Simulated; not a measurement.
# How does a perpendicular field change the gap of a stack? 1T-CaCl2 5 layers, AA; honeycomb SiC bilayer, AA'; and others

A field along the normal shifts the electron levels of the layers of a stack against each other, which can narrow the gap. How much does it do so in these stacks?

**Method.** Plane waves with PAW datasets (the program's set soft_2), functional as listed. Cell and atoms are relaxed without field and then held; the field is the one outside the slab, along the direction from the lower to the upper layer, with a dipole correction. It raises electron energies on the upper side; 18 Å of vacuum. The vacuum step is the upper level less the lower, without field. Each gap is the smaller of those found on the symmetry path and on the k-mesh.

The runs side by side:

| stack | functional | outer atoms apart (Å) | vacuum step (eV) | gap, no field (eV) | largest field (V/Å) | gap there (eV) | mean slope (eV per V/Å) |
| --- | --- | --- | --- | --- | --- | --- | --- |
| 1T-CaCl2 5 layers, AA | PBE-D3(BJ) | 25.8 | 0.00 | 5.30 | 0.3 | 3.06 | −7.47 |
| antimonene 3 layers, AA' | PBE-D3(BJ) | 13.0 | 0.00 | 0.70 | 0.4 | 0.29 | −1.01 |
| 1T-SnS2 bilayer, AA | PBE-D3(BJ) | 8.8 | 0.00 | 1.52 | 0.4 | 1.28 | −0.59 |
| puckered GeS 3 layers, AB | PBE-D3(BJ) | 13.3 | 0.00 | 1.29 | 0.4 | 1.13 | −0.39 |
| H-type MoS2 bilayer, AA' | PBE-D3(BJ) | 9.2 | 0.00 | 1.21 | 0.4 | 1.08 | −0.32 |
| honeycomb BAs bilayer, AA' | PBE-D3(BJ) | 4.0 | 0.00 | 0.72 | 0.3 | 0.67 | −0.17 |
| honeycomb SiC bilayer, AA' | PBE-D3(BJ) | 2.3 | 0.00 | 1.81 | 0.3 | 1.81 | 0.00 |

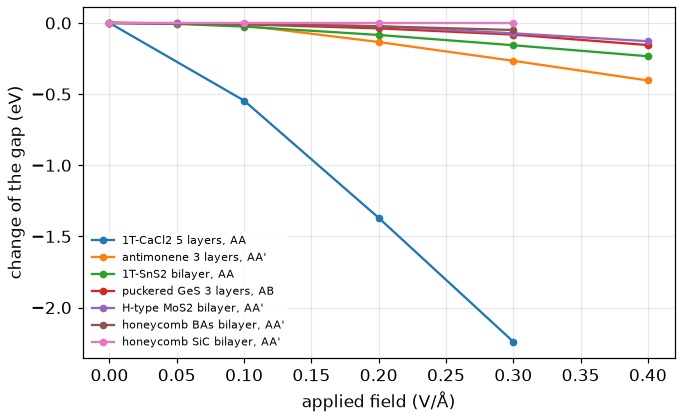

Change of the gap against field.

What this shows: The mean slope runs from −7.47 (1T-CaCl2 5 layers, AA) to 0.00 eV per V/Å (honeycomb SiC bilayer, AA'). The gap changes by under 0.02 eV in 1 of 7. Unscreened, electron energies at the outer atoms would part by the field times their distance, 25.8 eV per V/Å for 1T-CaCl2 5 layers, AA; its mean slope is 29 % of that, as the stack screens the field and band edges need not sit on the outer layers.

Caveats: The change need not be linear, and the largest fields differ between rows. Spin-orbit coupling is left out; slopes are formed before rounding. Magnetic stacks, RPBE runs, gaps under 0.3 eV, affinities under 2.5 eV (where a strong field can spill charge into the vacuum) and elements from Hg on are not in this series. The table is a selection: not every member that was run is listed.

Wall times in the study that this comes from, which may hold more runs than are used here (PBE-D3(BJ), cutoff 420 eV), on shared hosts:

| run | formula | atoms | k-mesh | hardware | runs | wall time |
| --- | --- | --- | --- | --- | --- | --- |
| cell relaxation | CaCl2 | 15 | 12×12×1 | 4 threads of Arm Neoverse N1 | 1 | 13 min |
| SCF, bands and DOS | CaCl2 | 15 | 12×12×1 | 4 threads of Arm Neoverse N1 | 1 | 2.3 min |
| SCF and bands | CaCl2 | 15 | 12×12×1 | 4 threads of Arm Neoverse N1 | 4 | 2.3 to 2.4 min each |
| cell relaxation | Sb; SnS2 | 6 | 12×12×1 | 4 threads of Arm Neoverse V1 | 2 | 86 s to 2.3 min each |
| SCF, bands and DOS | Sb; SnS2 | 6 | 12×12×1 to 18×18×1 | 4 threads of Arm Neoverse V1 | 2 | 20 to 34 s each |
| SCF and bands | Sb; SnS2 | 6 | 12×12×1 to 18×18×1 | 4 threads of Arm Neoverse V1 | 20 | 20 to 38 s each |
| cell relaxation | GeS | 12 | 8×8×1 | 4 threads of Intel Xeon at 2.50GHz (Skylake/Cascade Lake) | 1 | 9 min |
| SCF, bands and DOS | GeS | 12 | 10×12×1 | 4 threads of Intel Xeon at 2.50GHz (Skylake/Cascade Lake) | 1 | 2.4 min |
| SCF and bands | GeS | 12 | 10×12×1 | 4 threads of Intel Xeon at 2.50GHz (Skylake/Cascade Lake) | 10 | 2.5 to 2.7 min each |
| cell relaxation | MoS2; SiC | 4 to 6 | 12×12×1 | 2 threads of Intel Xeon at 2.50GHz (Skylake/Cascade Lake) | 2 | 98 s to 3.3 min each |
| SCF, bands and DOS | MoS2; SiC | 4 to 6 | 18×18×1 | 2 threads of Intel Xeon at 2.50GHz (Skylake/Cascade Lake) | 2 | 20 to 50 s each |
| SCF and bands | MoS2; SiC | 4 to 6 | 18×18×1 | 2 threads of Intel Xeon at 2.50GHz (Skylake/Cascade Lake) | 14 | 22 to 55 s each |
| cell relaxation | BAs | 4 | 12×12×1 | 2 threads of Arm Neoverse N1 | 1 | 67 s |
| SCF, bands and DOS | BAs | 4 | 18×18×1 | 2 threads of Arm Neoverse N1 | 1 | 25 s |
| SCF and bands | BAs | 4 | 18×18×1 | 2 threads of Arm Neoverse N1 | 4 | 26 to 27 s each |
